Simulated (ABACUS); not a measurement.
# Band-structure run of CsLiCr2Te2S3 (part 1 of 2)

- system: CsLiCr2Te2S3 (Cm, 9 atoms in the cell)
- method: Kohn-Sham DFT of a periodic cell, PBEsol, SSSP 1.3 efficiency PBE (ABACUS 3.10.1)

The structure was built on a prototype by a generator; it need not be a known phase. The run did not end well.

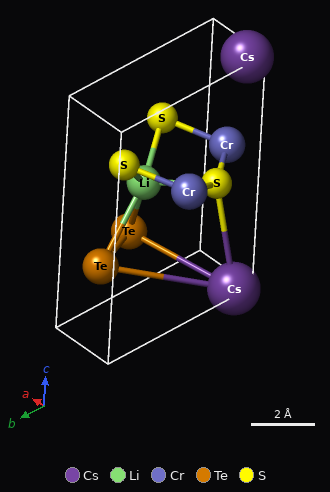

*The input geometry (ball-and-stick view of the cell of the calculation, seen at an oblique angle).*

**Input**
```
INPUT_PARAMETERS
suffix              CsLiCr2Te2S3
calculation         scf
basis_type          pw
pseudo_dir          ./
symmetry            1
dft_functional      pbesol
ecutwfc             55
pseudo_rcut         10
nspin               2
nbands              51
ks_solver           dav
smearing_method     fd
smearing_sigma      0.00367493
scf_thr             1e-08
scf_nmax            100
mixing_type         broyden
mixing_beta         0.4
cal_force           1
cal_stress          1
ecutrho             440
out_chg             1
kpar                4
```

**File STRU**
```
ATOMIC_SPECIES
Cs 132.9055 Cs_pbe_v1.uspp.F.UPF
Li 6.9400 li_pbe_v1.4.uspp.F.UPF
Cr 51.9961 cr_pbe_v1.5.uspp.F.UPF
Te 127.6000 Te_pbe_v1.uspp.F.UPF
S 32.0600 s_pbe_v1.4.uspp.F.UPF

LATTICE_CONSTANT
1.8897261246

LATTICE_VECTORS
3.4216200000 -5.1806900000 0.0078400000
3.4216200000 5.1806900000 0.0078400000
-2.9041100000 0.0000000000 7.4309300000

ATOMIC_POSITIONS
Cartesian

Cs
0.0
1
0.6167132593 0.0000000000 0.0648556761 1 1 1 mag 0

Li
0.0
1
2.4219392404 0.0000000000 4.1212110248 1 1 1 mag 0

Cr
0.0
2
0.1727601272 2.1297298521 4.1498240854 1 1 1 mag 3
0.1727601272 -2.1297298521 4.1498240854 1 1 1 mag 3

Te
0.0
2
4.0785525181 1.5993308099 2.1688478167 1 1 1 mag 0
4.0785525181 -1.5993308099 2.1688478167 1 1 1 mag 0

S
0.0
3
2.0048817759 -2.1476032326 5.4598387103 1 1 1 mag 0
2.0048817759 2.1476032326 5.4598387103 1 1 1 mag 0
0.0599800415 0.0000000000 3.5977712975 1 1 1 mag 0
```

**File KPT**
```
K_POINTS
0
Gamma
3 3 3 0 0 0
```

Run as:
```bash
OMP_NUM_THREADS=1 mpirun -np 4 abacus > log
```

**The program's output**
```
ABACUS v3.10.1

               Atomic-orbital Based Ab-initio Computation at UStc

 ------------------------------------------------------------------------------------

 READING GENERAL INFORMATION
                           global_out_dir = OUT.CsLiCr2Te2S3/
                           global_in_card = INPUT
                               pseudo_dir = ./
                              orbital_dir =
                                    DSIZE = 4
                                    GSIZE = 1

 READING UNITCELL INFORMATION
                                    ntype = 5
                  lattice constant (Bohr) = 1.88973
              lattice constant (Angstrom) = 1

 READING ATOM TYPE 1
                               atom label = Cs
                      L=0, number of zeta = 1
                      L=1, number of zeta = 1
                      L=2, number of zeta = 1
             number of atom for this type = 1
               magnetization of element 1 = 0

 READING ATOM TYPE 2
                               atom label = Li
                      L=0, number of zeta = 1
                      L=1, number of zeta = 1
                      L=2, number of zeta = 1
             number of atom for this type = 1
               magnetization of element 2 = 0

 READING ATOM TYPE 3
                               atom label = Cr
                      L=0, number of zeta = 1
                      L=1, number of zeta = 1
                      L=2, number of zeta = 1
             number of atom for this type = 2
               magnetization of element 3 = 3

 READING ATOM TYPE 4
                               atom label = Te
                      L=0, number of zeta = 1
                      L=1, number of zeta = 1
                      L=2, number of zeta = 1
             number of atom for this type = 2
               magnetization of element 4 = 0

 READING ATOM TYPE 5
                               atom label = S
                      L=0, number of zeta = 1
                      L=1, number of zeta = 1
                      L=2, number of zeta = 1
             number of atom for this type = 3
               magnetization of element 5 = 0

                        TOTAL ATOM NUMBER = 9
CARTESIAN COORDINATES ( UNIT =       1.889726124600 Bohr ).
    atom                   x                   y                   z     mag                  vx                  vy                  vz
tauc_Cs1            0.6167132593        0.0000000000        0.0648556761  0.0000        0.0000000000        0.0000000000        0.0000000000
tauc_Li1            2.4219392404        0.0000000000        4.1212110248  0.0000        0.0000000000        0.0000000000        0.0000000000
tauc_Cr1            0.1727601272        2.1297298521        4.1498240854  3.0000        0.0000000000        0.0000000000        0.0000000000
tauc_Cr2            0.1727601272       -2.1297298521        4.1498240854  3.0000        0.0000000000        0.0000000000        0.0000000000
tauc_Te1            4.0785525181        1.5993308099        2.1688478167  0.0000        0.0000000000        0.0000000000        0.0000000000
tauc_Te2            4.0785525181       -1.5993308099        2.1688478167  0.0000        0.0000000000        0.0000000000        0.0000000000
tauc_S1            2.0048817759       -2.1476032326        5.4598387103  0.0000        0.0000000000        0.0000000000        0.0000000000
tauc_S2            2.0048817759        2.1476032326        5.4598387103  0.0000        0.0000000000        0.0000000000        0.0000000000
tauc_S3            0.0599800415        0.0000000000        3.5977712975  0.0000        0.0000000000        0.0000000000        0.0000000000

                          Volume (Bohr^3) = 1779.42
                             Volume (A^3) = 263.682

 Lattice vectors: (Cartesian coordinate: in unit of a_0)
             +3.42162            -5.18069            +0.00784
             +3.42162            +5.18069            +0.00784
             -2.90411                  +0            +7.43093
 Reciprocal vectors: (Cartesian coordinate: in unit of 2 pi/a_0)
            +0.145999          -0.0965122          +0.0570584
            +0.145999          +0.0965122          +0.0570584
         -0.000308072                  -0           +0.134452
 The esolver type has been set to : ksdft_pw

                PAO radial cut off (Bohr) = 10

 Read in pseudopotential file is Cs_pbe_v1.uspp.F.UPF
                     pseudopotential type = US
          exchange-correlation functional = PBE
                 nonlocal core correction = 1
                        valence electrons = 9
                                     lmax = 2
                           number of zeta = 5
                     number of projectors = 6
                           L of projector = 0
                           L of projector = 0
                           L of projector = 1
                           L of projector = 1
                           L of projector = 2
                           L of projector = 2
 XC functional updated to : pbesol
          exchange-correlation functional = PBESOL
                PAO radial cut off (Bohr) = 10

 Read in pseudopotential file is li_pbe_v1.4.uspp.F.UPF
                     pseudopotential type = US
          exchange-correlation functional = PBE
                 nonlocal core correction = 0
                        valence electrons = 3
                                     lmax = 1
                           number of zeta = 3
                     number of projectors = 5
                           L of projector = 0
                           L of projector = 0
                           L of projector = 0
                           L of projector = 1
                           L of projector = 1
 XC functional updated to : pbesol
          exchange-correlation functional = PBESOL
                PAO radial cut off (Bohr) = 10

 Read in pseudopotential file is cr_pbe_v1.5.uspp.F.UPF
                     pseudopotential type = US
          exchange-correlation functional = PBE
                 nonlocal core correction = 1
                        valence electrons = 14
                                     lmax = 2
                           number of zeta = 4
                     number of projectors = 6
                           L of projector = 0
                           L of projector = 0
                           L of projector = 1
                           L of projector = 1
                           L of projector = 2
                           L of projector = 2
 XC functional updated to : pbesol
          exchange-correlation functional = PBESOL
                PAO radial cut off (Bohr) = 10

 Read in pseudopotential file is Te_pbe_v1.uspp.F.UPF
                     pseudopotential type = US
          exchange-correlation functional = PBE
                 nonlocal core correction = 1
                        valence electrons = 6
                                     lmax = 2
                           number of zeta = 2
                     number of projectors = 5
                           L of projector = 0
                           L of projector = 0
                           L of projector = 1
                           L of projector = 1
                           L of projector = 2
 XC functional updated to : pbesol
          exchange-correlation functional = PBESOL
                PAO radial cut off (Bohr) = 10

 Read in pseudopotential file is s_pbe_v1.4.uspp.F.UPF
                     pseudopotential type = US
          exchange-correlation functional = PBE
                 nonlocal core correction = 1
                        valence electrons = 6
                                     lmax = 2
                           number of zeta = 2
                     number of projectors = 6
                           L of projector = 0
                           L of projector = 0
                           L of projector = 1
                           L of projector = 1
                           L of projector = 2
                           L of projector = 2
 XC functional updated to : pbesol
          exchange-correlation functional = PBESOL
     initial pseudo atomic orbital number = 58
 The readin total magnetization is 6

 SETUP THE ELECTRONS NUMBER
            electron number of element Cs = 9
      total electron number of element Cs = 9
            electron number of element Li = 3
      total electron number of element Li = 3
            electron number of element Cr = 14
      total electron number of element Cr = 28
            electron number of element Te = 6
      total electron number of element Te = 12
             electron number of element S = 6
       total electron number of element S = 18
            AUTOSET number of electrons:  = 70
                           occupied bands = 35
                                   NBANDS = 51
                                   NLOCAL = 81

%%%%%%%%%%%%%%%%%%%%%%%%%%%%%%%%%%%%%%%%%%%%%%%%%%%%%%%%%%%%%%%%%%%%%%%%%%%%%%%%%%%%%%%%%%%%%%%%%%%%%%%%%%
 Warning: the number of valence electrons in pseudopotential > 1 for Cs: [Xe] 6s1
 Warning: the number of valence electrons in pseudopotential > 1 for Li: [He] 2s1
 Warning: the number of valence electrons in pseudopotential > 6 for Cr: [Ar] 3d5 4s1
 Pseudopotentials with additional electrons can yield (more) accurate outcomes, but may be less efficient.
 If you're confident that your chosen pseudopotential is appropriate, you can safely ignore this warning.
%%%%%%%%%%%%%%%%%%%%%%%%%%%%%%%%%%%%%%%%%%%%%%%%%%%%%%%%%%%%%%%%%%%%%%%%%%%%%%%%%%%%%%%%%%%%%%%%%%%%%%%%%%

 SETUP THE PLANE WAVE BASIS
 energy cutoff for charge/potential (unit:Ry) = 220
            fft grid for charge/potential = [ 60, 60, 72 ]
                        fft grid division = [ 1, 1, 1 ]
        big fft grid for charge/potential = [ 80, 80, 108 ]
                                     nbxx = 691200
                                     nrxx = 259200

 SETUP PLANE WAVES FOR CHARGE/POTENTIAL
                    number of plane waves = 98107
                         number of sticks = 2221

 PARALLEL PW FOR CHARGE/POTENTIAL
     PROC   COLUMNS(POT)             PW
        1           2221          98107
 --------------- sum -------------------
        1           2221          98107
                            number of |g| = 24939
                                  max |g| = 19.8999
                                  min |g| = 0

 energy cutoff for dense charge/potential (unit:Ry) = 440
      fft grid for dense charge/potential = [ 80, 80, 108 ]
                                     nrxx = 691200

 SETUP PLANE WAVES FOR dense CHARGE/POTENTIAL
                    number of plane waves = 277415
                         number of sticks = 4443

 PARALLEL PW FOR dense CHARGE/POTENTIAL
     PROC   COLUMNS(POT)             PW
        1           4443         277415
 --------------- sum -------------------
        1           4443         277415
                            number of |g| = 70164
                                  max |g| = 39.8003
                                  min |g| = 0

----------- Double Check Mixing Parameters Begin ------------
mixing_type: broyden
mixing_beta: 0.4
mixing_gg0: 1
mixing_gg0_min: 0.1
mixing_beta_mag: 1.6
mixing_gg0_mag: 0
mixing_ndim: 8
----------- Double Check Mixing Parameters End ------------

 LATTICE VECTORS: (CARTESIAN COORDINATE: IN UNIT OF A0)
             +3.42162            -5.18069            +0.00784
             +3.42162            +5.18069            +0.00784
             -2.90411                  +0            +7.43093
                       right hand lattice = 1
                                   NORM_A = 6.20863
                                   NORM_B = 6.20863
                                   NORM_C = 7.97826
                           ALPHA (DEGREE) = 101.504
                           BETA  (DEGREE) = 101.504
                           GAMMA (DEGREE) = 113.114

 The lattice vectors have been changed (STRU_SIMPLE.cif)

(for optimal symmetric configuration:)
                             BRAVAIS TYPE = 13
                     BRAVAIS LATTICE NAME = 13. Monoclinic A (base-center)
                                    ibrav = 13
                                    IBRAV = 13
                                  BRAVAIS = BASE CENTERED MONOLINIC CELL
                       LATTICE CONSTANT A = 6.84326
                                B/A RATIO = 1.5141
                                C/A RATIO = 1.91616
                                COS(BETA) = -0.823581
Original cell was already a primitive cell.
                        ROTATION MATRICES = 4
              PURE POINT GROUP OPERATIONS = 2
                   SPACE GROUP OPERATIONS = 2
                                       C2 = 0
                                       C3 = 0
                                       C4 = 0
                                       C6 = 0
                                       S1 = 1
                                       S3 = 0
                                       S4 = 0
                                       S6 = 0
                              POINT GROUP = C_1h
                                       C2 = 0
                                       C3 = 0
                                       C4 = 0
                                       C6 = 0
                                       S1 = 1
                                       S3 = 0
                                       S4 = 0
                                       S6 = 0
               POINT GROUP IN SPACE GROUP = C_1h
```

A run of the PBEsol band structure behind this (9 atoms in its input) was stopped at its time limit after 23 min of wall time on 4 MPI ranks of Intel Xeon Platinum 8259CL (Skylake/Cascade Lake). The host was shared with other jobs.
